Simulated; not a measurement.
# C2H5AlS: what the fields show

```xyz
9

C    -0.5736    0.9497   -0.8442
Al    1.0632    0.0440   -0.2813
C     0.0050   -0.9870    0.9969
S    -1.4607   -0.0758    0.3859
H    -0.9414    0.7673   -1.8563
H    -0.6751    2.0148   -0.6242
H     2.5978    0.1143   -0.6897
H    -0.0960   -2.0621    0.8334
H     0.1693   -0.8114    2.0623
```

Geometry: PBE0-D4/def2-TZVP.

These are results of an electronic-structure code, RKS PBE0-D4/def2-TZVPP, not measurements.

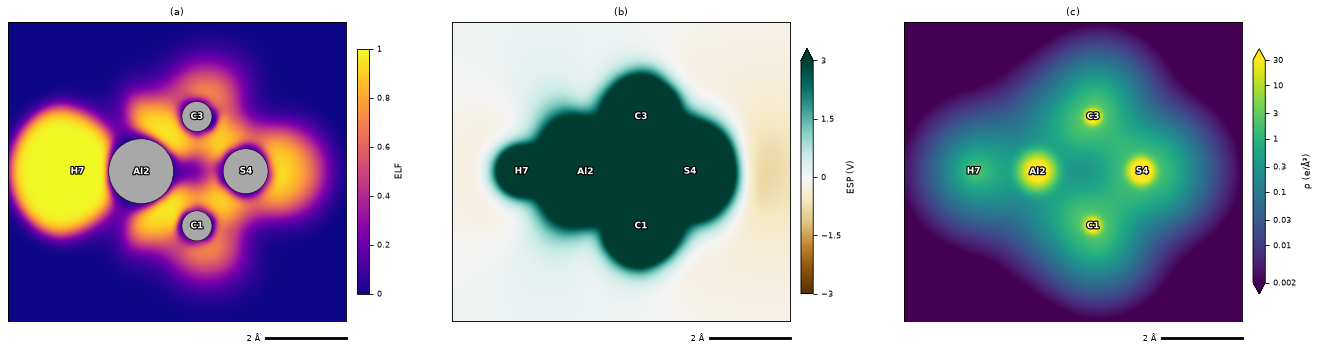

Figure 1. (a) electron localisation function; (b) electrostatic potential; (c) electron density on the plane of atoms C1, Al2 and C3. Grey discs cover the atomic cores in the ELF map.

Question: Interpret the plot.

Answer: Atoms in the plane: C, Al, S and H. C–S (1.83 Å): ρ is about 1.2 e/Å³ halfway; the ELF peaks at about 0.90 between the atoms (localised, covalent bonding). C–Al (1.95 Å): ρ at the midpoint is about 0.7 e/Å³; the ELF peaks at about 0.95 between the atoms: a shared but strongly polarised pair. Al–S (2.61 Å): ρ at the midpoint is about 0.35 e/Å³, with its minimum of 0.3 e/Å³ about 1.0 Å from Al; the ELF is about 0.20 at the midpoint. Al–H (1.59 Å): ρ at the midpoint is about 0.55 e/Å³; the ELF climbs to about 1 towards the hydrogen. The ELF also peaks beside S4, away from the bonds: lone-pair regions. In this plane, outside the dense part of the molecule, the potential is most negative (−0.9 V) near S4.

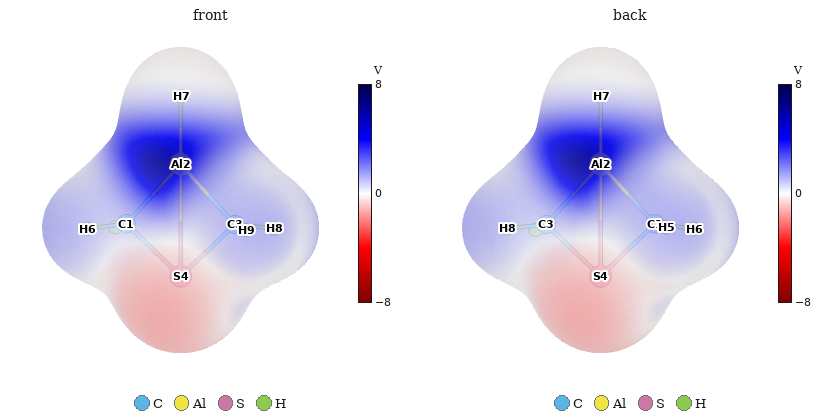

Figure 2. The electrostatic potential painted on the density surface at 0.004 e/bohr³, seen from the front and from behind; the colour scale runs from red (negative) to blue (positive).

Question: Where is the surface potential most negative and most positive?

Answer: The most negative region (about −1.3 V) lies over S4, the most positive (about +6.1 V) over Al2.

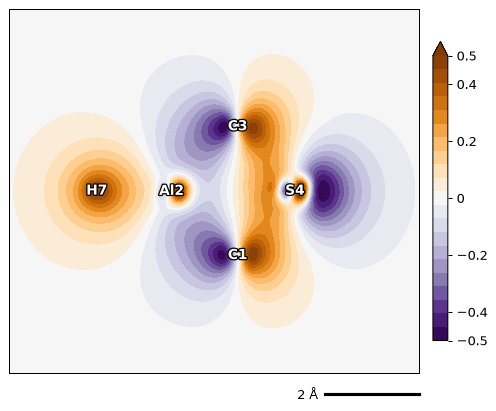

Figure 3. The HOMO−1 on the plane of atoms C3, Al2 and H7 (values in Å⁻³ᐟ²; the overall sign is arbitrary).

Question: Where does this orbital lie, and at what energy?

Answer: By Hirshfeld shares it lies mainly on S4 (about 35 %), C1 (about 15 %), C3 (about 15 %), Al2 (about 15 %) and H7 (about 10 %). Its energy is −7.12 eV.

Run time: the PBE0-D4/def2-TZVPP single point behind this (9 atoms in its input) needed 4.3 s of wall time on 2 threads of Arm Neoverse V1. Launch command: `dft run in.yaml --threads 2 --pin off --events-out ev --progress --plain --max-ram 4352MiB`. The host was shared with other jobs. The program was a development build.
